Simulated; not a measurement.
## Geometry relaxation, with input and output: Gd (part 1 of 2)

The run: geometry relaxation of Gd (2 atoms in the cell). Method and program: DFT, PBE, all-electron LAPW, scalar-relativistic, spin-polarised.

It belongs to a series of runs on one base structure; here: hcp relaxed under pressure, LAPW. Figures and captions count atoms from 1; the log counts them from 0 in places.

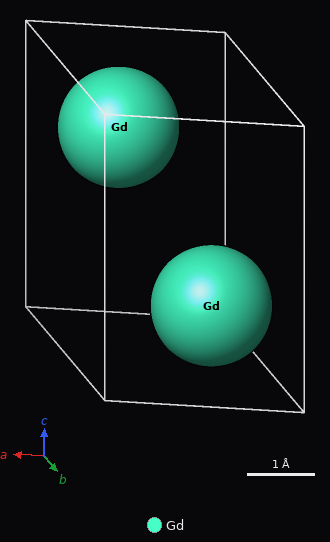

Fig. 1: The structure as given in the input (spheres-only view of the cell of the calculation, seen at an oblique angle). An atom can appear more than once, as a periodic image.

Input
```yaml
crystal:
  lattice:
    - [3.0327179035, 0.0, 0.0]
    - [-1.5163589518, 2.626410747, 0.0]
    - [0.0, 0.0, 5.023713974]
  atoms:
    - { symbol: Gd, position: [0.3333333333, 0.6666666667, 0.25], spin: 7.0 }
    - { symbol: Gd, position: [0.6666666667, 0.3333333333, 0.75], spin: 7.0 }
magnetization:
  spin_polarized: true
kpoints:
  mp_grid: { grid: [15, 15, 8] }
scf:
  occupations: { method: fermi_dirac, width: 0.05 }
hamiltonian:
  xc: pbe
  pseudopotentials: { kind: all_electron, lapw: { basis_error: 0.0005 } }
output:
  forces: true
  stress: true
  eigenvalues: true
relax:
  f_tol: 0.005
  max_steps: 12
  cell: { p_target: 36.0, stress_tol: 0.03 }
```

Run as:
```bash
dft run input.yaml --threads 2 --pin off --max-ram 7168MiB --backend cpu --events-out ev --progress --plain --runs-dir out
```

The program's output
```
The last accepted step is kept in [file] (removed where the run ends without a failure and the disk answers)
LAPW: plane waves up to 8.490 Å⁻¹, error target 5.0e-4 eV per atom; small_component_spin mean_spin; Gd in spheres of 1.471 Å, 36 of its electrons in bands, Dirac shells [] (how accurate: hamiltonian.pseudopotentials.lapw.basis_error, Limitations)
Engine: dft, aarch64-unknown-linux-gnu
Pseudopotentials: kind: all_electron
Pseudopotential: Gd, LAPW, valence charge 36, lapw/all_electron/scalar/gaussian/Gd, Koelling and Harmon's equation, gaussian nucleus
Functional definition: PBE
  parameter kappa = 0.804
  parameter beta = 0.06672455060314922
  exchange = pbe_x(kappa = kappa, mu = beta*pi^2/3)
  correlation = pbe_c(beta = beta)
Crystal: 2 atoms, lattice volume = 40.015 Å³
Basis set: ecut = 274.6221675448364 eV, 391 PW (Γ), exchange–correlation at level 2
Bands: 52, of which v1, the nominal top of the filled ones, is band 36 counted from 1 (35 counted from 0)
Symmetry: 24 space group operations
Space group: P63/mmc (ITA 194), of the structure as read, at distance tolerance 3.4e-5 Å
Magnetic group: BNS 194.263 (UNI 1493), of the structure as read, at distance tolerance 3.4e-5 Å
k-points: 135 of 1800
Non-local potential: Gd, projectors of the file, none
Initial density: superposition of atomic densities (chi_scale 0.1, normalization cell)
Starting moments: Σ|m| = 14 μB on 2 of 2 sites
Initial wavefunctions: plane waves of lowest kinetic energy (no species holds an atomic orbital)
Functional: x = pbe(κ = 0.804, μ = 0.2195149727645171), c = pbe(β = 0.06672455060314922)
iter 1 solved again at ethr=3.25e-5 eV; its pass at ethr=1.00e-1 eV (dr2=2.34e-2 eV) is discarded
SCF iter   1: F=—  HF=-613384.420153 eV  |F-HF|=—  |Δ(HF+E_count)|=         —  Δρ=5.00e-3 (↑5.00e-3 ↓4.23e-3)  dr2=2.34e-2  dr2_m=1.54e-3  M=14.132 μB ∫|m|=14.132 μB  β_m=0.30  ethr=3.25e-5  ⟨swp⟩=3.1  Hψ=91288  notcnv=0
Mixer restart at iter 1: flushing history
preconditioner: auto → Kerker (q_TF=auto, 3.009 Å⁻¹)  [metal: Δε(μ)=0.010 eV  Ē_g=13.573 eV  σ=0.050 eV  W_gap=0.05  n_scr=22 (ndim 8)  ℏωp=33.2 eV  f_vac=0.000  D(μ)=2.63/eV (n_scr^D=22)]
spin=Collinear: Kerker preconditioning applied to the charge; magnetization (m = ρ↑ − ρ↓) channel mixes plain (no charge-response kernel on spin).
SCF iter   2: F=—  HF=-613384.387636 eV  |F-HF|=—  |Δ(HF+E_count)|=   3.25e-2  Δρ=3.78e-3 (↑3.78e-3 ↓3.30e-3)  dr2=1.36e-2  dr2_m=1.16e-3  M=14.161 μB ∫|m|=14.161 μB  β_m=0.45  ethr=3.25e-5  ⟨swp⟩=2.0  Hψ=40368  notcnv=0
SCF iter   3: F=—  HF=-613384.383830 eV  |F-HF|=—  |Δ(HF+E_count)|=   3.81e-3  Δρ=2.22e-3 (↑2.22e-3 ↓1.92e-3)  dr2=4.69e-3  dr2_m=4.72e-4  M=14.203 μB ∫|m|=14.203 μB  β_m=0.49  ethr=1.89e-5  ⟨swp⟩=2.0  Hψ=40436  notcnv=0
SCF iter   4: F=—  HF=-613384.386751 eV  |F-HF|=—  |Δ(HF+E_count)|=         —  Δρ=1.18e-3 (↑1.18e-3 ↓9.98e-4)  dr2=1.32e-3  dr2_m=1.44e-4  M=14.230 μB ∫|m|=14.230 μB  β_m=0.74  ethr=6.51e-6  ⟨swp⟩=2.0  Hψ=40443  notcnv=0
the basis was enlarged: its passes take 1.6 MiB over the memory plan, 2 of 2 planned eigensolver slots
iter 5 solved again at ethr=7.00e-8 eV; its pass at ethr=1.84e-6 eV (dr2=5.04e-5 eV) is discarded
SCF iter   5: F=—  HF=-613384.389940 eV  |F-HF|=—  |Δ(HF+E_count)|=   3.19e-3  Δρ=2.07e-4 (↑2.07e-4 ↓1.52e-4)  dr2=5.04e-5  dr2_m=1.61e-6  M=14.250 μB ∫|m|=14.250 μB  β_m=0.87  ethr=7.00e-8  ⟨swp⟩=2.0  Hψ=68372  notcnv=0
SCF iter   6: F=—  HF=-613384.390241 eV  |F-HF|=—  |Δ(HF+E_count)|=   3.01e-4  Δρ=7.61e-5 (↑7.61e-5 ↓7.05e-5)  dr2=2.77e-6  dr2_m=1.30e-6  M=14.250 μB ∫|m|=14.250 μB  β_m=0.94  ethr=7.00e-8  ⟨swp⟩=3.0  Hψ=41406  notcnv=0
SCF iter   7: F=—  HF=-613384.390251 eV  |F-HF|=—  |Δ(HF+E_count)|=   1.01e-5  Δρ=3.79e-5 (↑3.79e-5 ↓2.74e-5)  dr2=9.70e-7  dr2_m=2.01e-7  M=14.248 μB ∫|m|=14.248 μB  β_m=0.97  ethr=3.85e-9  ⟨swp⟩=3.0  Hψ=41123  notcnv=0
SCF iter   8: F=—  HF=-613384.390251 eV  |F-HF|=—  |Δ(HF+E_count)|=   1.93e-7  Δρ=5.08e-6 (↑5.08e-6 ↓3.91e-6)  dr2=7.33e-9  dr2_m=5.52e-9  M=14.247 μB ∫|m|=14.247 μB  β_m=0.95  ethr=1.35e-9  ⟨swp⟩=3.0  Hψ=41340  notcnv=0
SCF iter   9: F=—  HF=-613384.390251 eV  |F-HF|=—  |Δ(HF+E_count)|=   2.04e-7  Δρ=2.04e-6 (↑1.88e-6 ↓2.04e-6)  dr2=2.05e-9  dr2_m=6.59e-10  M=14.246 μB ∫|m|=14.246 μB  β_m=0.98  ethr=1.33e-11 (applied; sched 1.02e-11)  ⟨swp⟩=3.0  Hψ=43523  notcnv=0
SCF iter  10: F=-613384.390251 eV  HF=-613384.390251 eV  |F-HF|=8.15e-10  |Δ(HF+E_count)|=   3.52e-8  Δρ=1.09e-6 (↑8.82e-7 ↓1.09e-6)  dr2=1.44e-9  dr2_m=6.02e-11  M=14.246 μB ∫|m|=14.246 μB  ethr=1.21e-11 (applied; sched 2.84e-12)  ⟨swp⟩=3.0  Hψ=41181  notcnv=0
SCF 1 converged in 10 iterations: F = -613384.390251 eV  dr2 = 1.44e-9
relax step   1: F+E_penalty+E_count = -613384.39025108 eV  Δ(F+E_penalty+E_count) = +0.000e0 eV  max|allowed force component| = 1.110e-16 eV/Å  Δτ_max = 0.0000 Å  P = +36.013 GPa  Ω = 40.015 Å³  (10 SCF iters, accepted)
Crystal: 2 atoms, lattice volume = 40.026 Å³
Basis set: ecut = 274.5702539011586 eV, 391 PW (Γ), exchange–correlation at level 2
Initial density: handed on by an earlier stage of this run
Starting moments: Σ|m| = 14 μB on 2 of 2 sites; this step starts from the density that it was given
Initial wavefunctions: those handed on with the density
iter 1 solved again at ethr=3.63e-10 eV; its pass at ethr=1.00e-1 eV (dr2=2.61e-7 eV) is discarded
SCF iter   1: F=—  HF=-613384.392796 eV  |F-HF|=—  |Δ(HF+E_count)|=         —  Δρ=2.80e-5 (↑1.95e-5 ↓2.80e-5)  dr2=3.39e-7  dr2_m=1.32e-7  M=14.245 μB ∫|m|=14.245 μB  β_m=0.65  ethr=3.63e-10  ⟨swp⟩=4.9  Hψ=80051  notcnv=0
preconditioner: auto → Kerker (q_TF=auto, 3.009 Å⁻¹)  [metal: Δε(μ)=0.006 eV  Ē_g=13.635 eV  σ=0.050 eV  W_gap=0.03  n_scr=22 (ndim 8)  ℏωp=33.2 eV  f_vac=0.000  D(μ)=2.66/eV (n_scr^D=34)]
spin=Collinear: Kerker preconditioning applied to the charge; magnetization (m = ρ↑ − ρ↓) channel mixes plain (no charge-response kernel on spin).
SCF iter   2: F=—  HF=-613384.392796 eV  |F-HF|=—  |Δ(HF+E_count)|=   7.95e-8  Δρ=1.04e-5 (↑1.04e-5 ↓7.21e-6)  dr2=9.97e-8  dr2_m=4.39e-9  M=14.245 μB ∫|m|=14.245 μB  β_m=0.35  ethr=3.63e-10  ⟨swp⟩=3.0  Hψ=43229  notcnv=0
SCF iter   3: F=—  HF=-613384.392795 eV  |F-HF|=—  |Δ(HF+E_count)|=   1.45e-7  Δρ=7.38e-6 (↑7.24e-6 ↓7.38e-6)  dr2=7.28e-8  dr2_m=7.33e-9  M=14.245 μB ∫|m|=14.245 μB  β_m=0.45  ethr=1.39e-10  ⟨swp⟩=3.0  Hψ=43222  notcnv=0
SCF iter   4: F=—  HF=-613384.392798 eV  |F-HF|=—  |Δ(HF+E_count)|=   2.69e-6  Δρ=4.20e-6 (↑4.20e-6 ↓3.99e-6)  dr2=2.83e-8  dr2_m=1.39e-9  M=14.245 μB ∫|m|=14.245 μB  β_m=0.72  ethr=1.01e-10  ⟨swp⟩=3.0  Hψ=42675  notcnv=0
SCF iter   5: F=—  HF=-613384.392800 eV  |F-HF|=—  |Δ(HF+E_count)|=   1.98e-6  Δρ=4.31e-6 (↑3.52e-6 ↓4.31e-6)  dr2=9.84e-9  dr2_m=3.67e-9  M=14.246 μB ∫|m|=14.246 μB  β_m=0.86  ethr=3.94e-11  ⟨swp⟩=3.0  Hψ=42852  notcnv=0
iter 6 solved again at ethr=1.21e-12 eV; its pass at ethr=1.37e-11 eV (dr2=8.69e-10 eV) is discarded
SCF iter   6: F=—  HF=-613384.392801 eV  |F-HF|=—  |Δ(HF+E_count)|=   1.21e-6  Δρ=1.44e-6 (↑1.15e-6 ↓1.44e-6)  dr2=8.69e-10  dr2_m=4.37e-10  M=14.246 μB ∫|m|=14.246 μB  β_m=0.93  ethr=8.07e-12 (applied; sched 1.21e-12)  ⟨swp⟩=2.0  Hψ=70277  notcnv=0
SCF iter   7: F=-613384.392801 eV  HF=-613384.392801 eV  |F-HF|=2.05e-8  |Δ(HF+E_count)|=   5.74e-8  Δρ=1.76e-6 (↑1.25e-6 ↓1.76e-6)  dr2=8.59e-10  dr2_m=6.45e-10  M=14.246 μB ∫|m|=14.246 μB  ethr=1.20e-11 (applied; sched 1.21e-12)  ⟨swp⟩=2.5  Hψ=40596  notcnv=0
SCF 2 converged in 7 iterations: F = -613384.392801 eV  dr2 = 8.59e-10
relax step   2: F+E_penalty+E_count = -613384.39280136 eV  Δ(F+E_penalty+E_count) = -2.550e-3 eV  max|allowed force component| = 2.220e-16 eV/Å  Δτ_max = 0.0000 Å  P = +35.974 GPa  Ω = 40.026 Å³  (7 SCF iters, accepted)
Crystal: 2 atoms, lattice volume = 40.019 Å³
Basis set: ecut = 274.6042654298914 eV, 391 PW (Γ), exchange–correlation at level 2
iter 1 solved again at ethr=1.17e-10 eV; its pass at ethr=1.00e-1 eV (dr2=8.45e-8 eV) is discarded
SCF iter   1: F=—  HF=-613384.391129 eV  |F-HF|=—  |Δ(HF+E_count)|=         —  Δρ=1.73e-5 (↑1.12e-5 ↓1.73e-5)  dr2=6.93e-8  dr2_m=5.55e-8  M=14.247 μB ∫|m|=14.247 μB  β_m=0.65  ethr=1.17e-10  ⟨swp⟩=4.7  Hψ=76273  notcnv=0
preconditioner: auto → Kerker (q_TF=auto, 3.009 Å⁻¹)  [metal: Δε(μ)=0.006 eV  Ē_g=13.635 eV  σ=0.050 eV  W_gap=0.03  n_scr=22 (ndim 8)  ℏωp=33.2 eV  f_vac=0.000  D(μ)=2.65/eV (n_scr^D=22)]
spin=Collinear: Kerker preconditioning applied to the charge; magnetization (m = ρ↑ − ρ↓) channel mixes plain (no charge-response kernel on spin).
SCF iter   2: F=—  HF=-613384.391129 eV  |F-HF|=—  |Δ(HF+E_count)|=   6.23e-8  Δρ=6.21e-6 (↑6.21e-6 ↓3.92e-6)  dr2=2.46e-8  dr2_m=1.84e-9  M=14.247 μB ∫|m|=14.247 μB  β_m=0.35  ethr=9.62e-11  ⟨swp⟩=3.0  Hψ=43230  notcnv=0
SCF iter   3: F=—  HF=-613384.391129 eV  |F-HF|=—  |Δ(HF+E_count)|=   1.94e-7  Δρ=3.56e-6 (↑3.10e-6 ↓3.56e-6)  dr2=5.65e-9  dr2_m=3.00e-9  M=14.247 μB ∫|m|=14.247 μB  β_m=0.45  ethr=3.41e-11  ⟨swp⟩=3.0  Hψ=43230  notcnv=0
SCF iter   4: F=—  HF=-613384.391130 eV  |F-HF|=—  |Δ(HF+E_count)|=   1.07e-6  Δρ=1.94e-6 (↑1.52e-6 ↓1.94e-6)  dr2=2.33e-9  dr2_m=6.26e-10  M=14.247 μB ∫|m|=14.247 μB  β_m=0.73  ethr=1.32e-11 (applied; sched 7.85e-12)  ⟨swp⟩=3.0  Hψ=43107  notcnv=0
SCF iter   5: F=—  HF=-613384.391131 eV  |F-HF|=—  |Δ(HF+E_count)|=   6.18e-7  Δρ=3.01e-6 (↑2.16e-6 ↓3.01e-6)  dr2=1.89e-9  dr2_m=1.99e-9  M=14.247 μB ∫|m|=14.247 μB  β_m=0.86  ethr=1.32e-11 (applied; sched 3.23e-12)  ⟨swp⟩=3.0  Hψ=42912  notcnv=0
SCF iter   6: F=—  HF=-613384.391131 eV  |F-HF|=—  |Δ(HF+E_count)|=   5.48e-7  Δρ=1.47e-6 (↑1.07e-6 ↓1.47e-6)  dr2=5.59e-10  dr2_m=4.61e-10  M=14.246 μB ∫|m|=14.246 μB  β_m=0.93  ethr=1.31e-11 (applied; sched 2.63e-12)  ⟨swp⟩=3.0  Hψ=42899  notcnv=0
SCF iter   7: F=-613384.391131 eV  HF=-613384.391131 eV  |F-HF|=3.10e-8  |Δ(HF+E_count)|=   7.59e-8  Δρ=2.03e-6 (↑1.42e-6 ↓2.03e-6)  dr2=8.85e-10  dr2_m=8.86e-10  M=14.246 μB ∫|m|=14.246 μB  ethr=1.23e-11 (applied; sched 1.00e-12)  ⟨swp⟩=2.7  Hψ=40743  notcnv=0
SCF 3 converged in 7 iterations: F = -613384.391131 eV  dr2 = 8.85e-10
relax step   3: F+E_penalty+E_count = -613384.39113121 eV  Δ(F+E_penalty+E_count) = +1.670e-3 eV  max|allowed force component| = 7.401e-17 eV/Å  Δτ_max = 0.0000 Å  P = +35.999 GPa  Ω = 40.019 Å³  (7 SCF iters, accepted)
iter 1 solved again at ethr=4.32e-12 eV; its pass at ethr=1.00e-1 eV (dr2=3.11e-9 eV) is discarded
SCF iter   1: F=—  HF=-613384.391131 eV  |F-HF|=—  |Δ(HF+E_count)|=         —  Δρ=6.79e-7 (↑4.97e-7 ↓6.79e-7)  dr2=1.05e-10  dr2_m=9.85e-11  M=14.246 μB ∫|m|=14.246 μB  β_m=0.65  ethr=1.65e-11 (applied; sched 4.32e-12)  ⟨swp⟩=6.4  Hψ=100212  notcnv=0  trunc=1  reapply=120
preconditioner: auto → Kerker (q_TF=auto, 3.009 Å⁻¹)  [metal: Δε(μ)=0.006 eV  Ē_g=13.635 eV  σ=0.050 eV  W_gap=0.03  n_scr=22 (ndim 8)  ℏωp=33.2 eV  f_vac=0.000  D(μ)=2.65/eV (n_scr^D=34)]
spin=Collinear: Kerker preconditioning applied to the charge; magnetization (m = ρ↑ − ρ↓) channel mixes plain (no charge-response kernel on spin).
SCF iter   2: F=—  HF=-613384.391131 eV  |F-HF|=—  |Δ(HF+E_count)|=   5.12e-9  Δρ=4.63e-7 (↑4.18e-7 ↓4.63e-7)  dr2=1.33e-11  dr2_m=6.88e-11  M=14.246 μB ∫|m|=14.246 μB  β_m=0.30  ethr=1.18e-11 (applied; sched 1.00e-12)  ⟨swp⟩=2.0  Hψ=40380  notcnv=0
SCF iter   3: F=-613384.391131 eV  HF=-613384.391131 eV  |F-HF|=6.98e-9  |Δ(HF+E_count)|=   7.10e-9  Δρ=1.22e-6 (↑8.89e-7 ↓1.22e-6)  dr2=2.27e-10  dr2_m=3.49e-10  M=14.246 μB ∫|m|=14.246 μB  ethr=1.18e-11 (applied; sched 1.00e-12)  ⟨swp⟩=2.0  Hψ=40380  notcnv=0
SCF 4 converged in 3 iterations: F = -613384.391131 eV  dr2 = 2.27e-10
relax step   4: F+E_penalty+E_count = -613384.39113124 eV  Δ(F+E_penalty+E_count) = -2.165e-8 eV  max|allowed force component| = 5.551e-17 eV/Å  Δτ_max = 0.0000 Å  P = +35.999 GPa  Ω = 40.019 Å³  stress off target by 1.90e-3 GPa  SCF on the basis re-selected at this cell (its energy is not comparable with the rows above)  (3 SCF iters)
```

Run time: the run behind this (2 atoms in its input) needed 4.6 min of wall time on 2 threads of Arm Neoverse V1, with a peak memory of 1.2 GiB. The host was shared, and the program was a development build.
